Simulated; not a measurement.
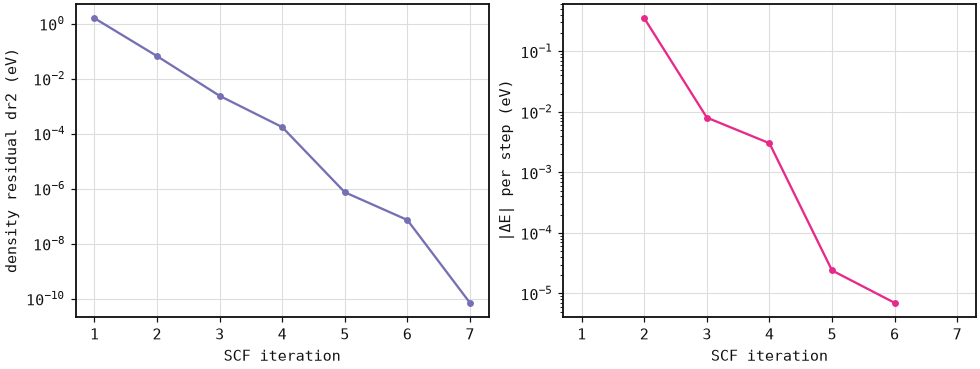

The plot shows the SCF iterations of a calculation: density residual dr2, step-to-step change of the Harris–Foulkes energy. Energy differences below 3 × 10⁻⁶ eV aren't drawn. The starting density is a sum of atomic densities corrected by a trained network.

TiB (6 atoms in the cell, total charge +0.5), run with an electronic-structure code.

```
crystal:
  lattice:
    - [3.1716055399, 0.0, 0.0]
    - [-1.5858027699, 2.7466909683, 0.0]
    - [0.0, 0.0, 7.789821066]
  atoms:
    - { symbol: Ti, position: [0.0, 0.0, -0.1250000131] }
    - { symbol: B, position: [0.0, 0.0, 0.3750000131] }
    - { symbol: Ti, position: [0.3333333333, 0.6666666667, 0.2083333203] }
    - { symbol: B, position: [0.3333333333, 0.6666666667, 0.7083333464] }
    - { symbol: Ti, position: [0.6666666667, 0.3333333333, 0.5416666536] }
    - { symbol: B, position: [0.6666666667, 0.3333333333, 1.0416666797] }
basis:
  ecutwfc: 420
kpoints:
  mp_grid: { grid: [21, 21, 14] }
hamiltonian:
  xc: pbesol
scf:
  occupations: { method: gaussian, width: 0.1 }
  max_iter: 75
output:
  forces: true
  eigenvalues: true
  stress: true
total_charge: 0.5
```

Launched with:
```bash
dft run input.yaml --threads 1 --pin off --max-ram 2560MiB --backend cpu --events-out ev --progress --plain --runs-dir out
```

Q: Did the calculation converge?

A: The run converged; it took 7 iterations. The residual falls at every step.

Q: Is anything amiss with this input?

A: The input holds a fault (a charge that the system can't hold). The SCF closed all the same, which doesn't make the results meaningful for the real system.

Timing: the run behind this (6 atoms in its input) took 65 s of wall time on one thread of Arm Neoverse V2, with a peak memory of 1 GiB. The host was shared with other jobs. The program was a development build.
